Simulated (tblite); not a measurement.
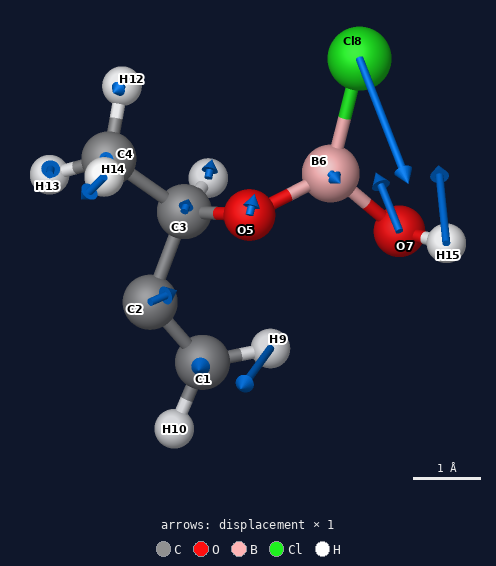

A relaxation of C$_{4}$H$_{7}$BClO$_{2}$ (multiplicity 2). The starting structure is drawn; blue arrows show the displacements, at their true length. The two geometries are superimposed by the best rigid fit.

The picture is a ball-and-stick view, seen at a tilt.

All numbers below come from tblite, GFN2-xTB geometry optimisation, gas phase. 

Q: Describe the change and its energy.

A: Over 161 geometry steps the energy falls by 46.7 kcal/mol. The largest move after the best rigid fit is that of the Cl atom, 2.34 Å. By element the largest moves are Cl 2.34 Å, H 1.79 Å, O 1.10 Å, C 0.57 Å, B 0.26 Å. Near-neighbour distances that change, for instance: B–O 1.451 → 1.329 Å, B–O 1.463 → 1.348 Å, B–Cl 1.844 → 1.759 Å, C–O 1.374 → 1.451 Å. Bond angles that change, for instance: C–C–C 119.5° → 143.3°, C–O–B 112.3° → 123.8°, O–B–Cl 122.6° → 115.5°. Groups turn about B–O by about 95°, B–O by about 75°, C–C by about 70°.

Cost: the GFN2-xTB geometry optimisation behind this (15 atoms in its input) took 0.97 s of wall time on one thread of Arm Neoverse V2, with a peak memory of 0.18 GiB. The host was shared, so the time is rough.
